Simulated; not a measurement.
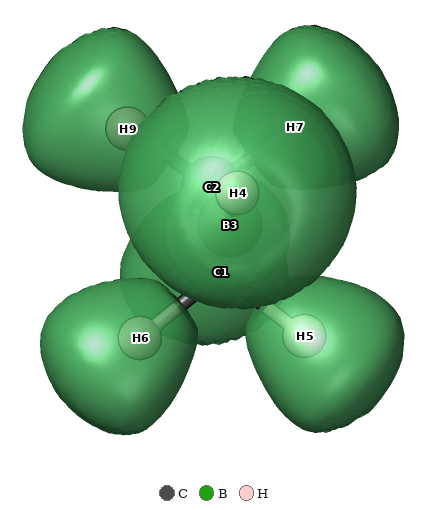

Figure 1: C₂H₆B (SMILES [BH+]CC) (charge +1). Isosurface of the ELF at 0.85 (green), seen at an oblique angle. Core shells and regions of very low density are left out.

Geometry: PBE-D3(BJ)/def2-SVP.

Method: isolated molecule in a Gaussian basis; Kohn-Sham density functional theory, functional PBE0.

Input

```
basis:
  gaussian:
    orbitals: def2-TZVPD
crystal:
  periodic: [false, false, false]
  atoms:
    - {symbol: C, position_ang: [-0.043334, 0.854927, 1.945022]}
    - {symbol: C, position_ang: [0.684046, 0.551981, 0.599836]}
    - {symbol: B, position_ang: [-1.385102, 0.378091, 2.259333]}
    - {symbol: H, position_ang: [-2.482696, 0.021580, 2.586358]}
    - {symbol: H, position_ang: [-0.141292, 1.966065, 2.129193]}
    - {symbol: H, position_ang: [0.549413, 0.488896, 2.835385]}
    - {symbol: H, position_ang: [0.112544, 0.963069, -0.251962]}
    - {symbol: H, position_ang: [1.679235, 1.031002, 0.629793]}
    - {symbol: H, position_ang: [0.813099, -0.537160, 0.464611]}
total_charge: 1
magnetization:
  spin_polarized: false
hamiltonian:
  xc: {name: PBE0}
output:
  forces: true
  orbitals: {seedname: orbitals}
```

Run with:

```sh
dft run input.yaml --threads 1 --pin off --max-ram 2610MiB --events-out events.jsonl --progress --plain --runs-dir runs
```

Describe the localisation domains.

Answer. The ELF exceeds this value in one region between bonded B–C atoms (shared pairs), one region between bonded C–C atoms (shared pairs) and six regions around hydrogen nuclei.

Values along some short contacts:
C–B (1.46 Å): the ELF peaks at about 0.95 between the atoms: localised, covalent bonding. C–C (1.56 Å): the ELF peaks at about 0.95 between the atoms; a shared electron pair.

Cost: the run behind this (9 atoms in its input) took 3.9 s of wall time on one thread of Arm Neoverse V2. The host was shared with other jobs. The program was a development build.
